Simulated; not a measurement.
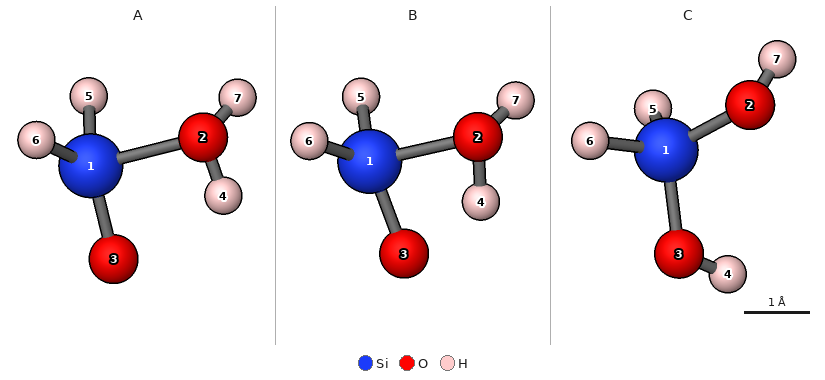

Three geometries of SiH4O2: a saddle point and the two minima that it joins, in shuffled order. A ball-and-stick model, seen face on. Sticks join atoms that are closer than about 1.2 times the sum of their covalent radii (a little more with hydrogen).

Stationary points at PBE0-D4/def2-TZVP, single-point energies with CCSD(T)/CBS (def2-TZVPP where no basis is named). The energies are electronic, without zero-point or thermal terms, and both ends are the minima reached downhill from the saddle, with any fragments still in contact. CCSD(T)/CBS stands for a frozen-core estimate: MP2 correlation extrapolated from def2-TZVPP and def2-QZVPP, CCSD(T) minus MP2 from the smaller set.

Question: Which frame is the transition state, what reaction does it lead through, and what barrier is to be expected?

Answer: Frame B is the saddle point. From C over the saddle to A, a bond forms: O2–H4 (2.98 → 1.07 → 0.98 Å). A bond breaks: O3–H4 (0.96 → 1.58 → 2.17 Å). Bonds that stay but change much: Si1–O2 (1.64 → 1.87 → 1.96 Å). The saddle has one imaginary mode, 553i cm⁻¹. With CCSD(T)/CBS the barrier is 53.2 kcal/mol from C and 2.3 kcal/mol from A, and A lies 50.9 kcal/mol above C.

Run times: 3 of the runs behind this (PBE0-D4/def2-TZVP vibrational analysis; inputs of 7 atoms) took 47 to 51 s of wall time each, on 2 threads of Arm Neoverse V1. Launch command: `dft run in.yaml --threads 2 --pin off --events-out ev --progress --plain --max-ram 4352MiB`. The hosts were shared, and the program was a development build.
